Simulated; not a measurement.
## B2H2S2O (charge +1): single-point calculation

- system: B2H2S2O, charge +1, multiplicity 2
- method: BHLYP/cc-pVDZ, UKS

The geometry is that of the parent species in another charge or spin state. The geometry comes from this level: PBE0-D4/def2-TZVP.

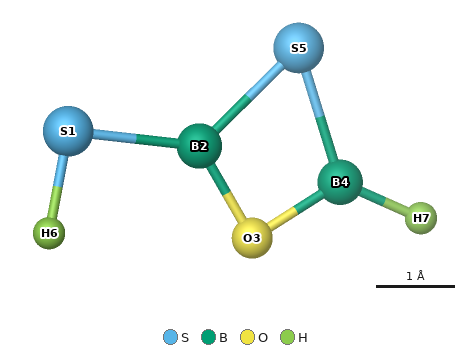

Fig. 1: The input geometry (ball-and-stick view, seen at a tilt; atoms are numbered from 1 in the order of the input). Bond lengths as drawn: B–H 1.19 Å, B–O 1.39 Å, B–S 1.78 to 1.84 Å and H–S 1.35 Å.

Input
```yaml
crystal:
  periodic: [false, false, false]
  atoms:
    - symbol: S
      position_ang: [-1.594700, 0.794600, 1.402500]
    - symbol: B
      position_ang: [-0.211900, 0.312100, 0.389500]
    - symbol: O
      position_ang: [-0.181400, -0.697300, -0.571400]
    - symbol: B
      position_ang: [1.146800, -0.395600, -0.834200]
    - symbol: S
      position_ang: [1.501400, 0.981700, 0.321000]
    - symbol: H
      position_ang: [-2.432400, -0.120800, 0.882800]
    - symbol: H
      position_ang: [1.833600, -0.942500, -1.636000]
basis:
  gaussian:
    orbitals: cc-pVDZ
total_charge: 1
magnetization:
  spin_polarized: true
  initial_magnetization: 1
hamiltonian:
  xc: {name: BHLYP}
accuracy: high
output: {orbitals: {seedname: orbitals}}
```

Run as:
```bash
dft run molecule.yaml --threads 1 --pin off --max-ram 2610MiB --events-out events.jsonl --progress --plain --runs-dir runs
```

What the program printed
```
Functional definition: BHLYP
  name "BHLYP"
  parameter a = 0.5
  exchange = (1 - a)*b88_x + a*exact_x
  correlation = lyp_c
2018 factors; integrals over basis functions are off by at most 3.3e-9 eV
mean field evaluation 1: about -25087.4036 eV, gradient 4.3e1 eV
mean field evaluation 2: about -25062.7088 eV, gradient 8.2e1 eV
mean field evaluation 4: about -25095.0349 eV, gradient 3.7e0 eV
mean field evaluation 8: about -25095.2351 eV, gradient 8.8e-1 eV
mean field evaluation 16: about -25095.3548 eV, gradient 1.6e-2 eV
mean field evaluation 32: about -25095.3548 eV, gradient 2.8e-6 eV
mean field -25095.35482652 eV, -922.2372796323 hartree, gradient 5.3e-8 eV, S^2 0.766644; 4 other end points of the search recorded, 0 dependent functions left out
reference -25095.35485226 eV, -922.2372805779 hartree; 26, 25 occupied and 62, 63 virtual orbitals, 2018 factors
Total energy: -25095.35485226 eV, -922.2372805779 hartree
```

Key numbers

| quantity | value |
| --- | --- |
| outcome | converged |
| total energy | −922.237281 hartree |
| basis functions | 88 |
| ⟨S²⟩ | 0.767 |
| SCF solution under orbital rotations | stable |
| HOMO (either spin) | −14.38 eV |
| LUMO (either spin) | −11.13 eV |
| hardware | 1 thread of Arm Neoverse V2, 24 GiB of memory available, shared host |
| wall time | 24 s |
| peak memory | 0.45 GiB |
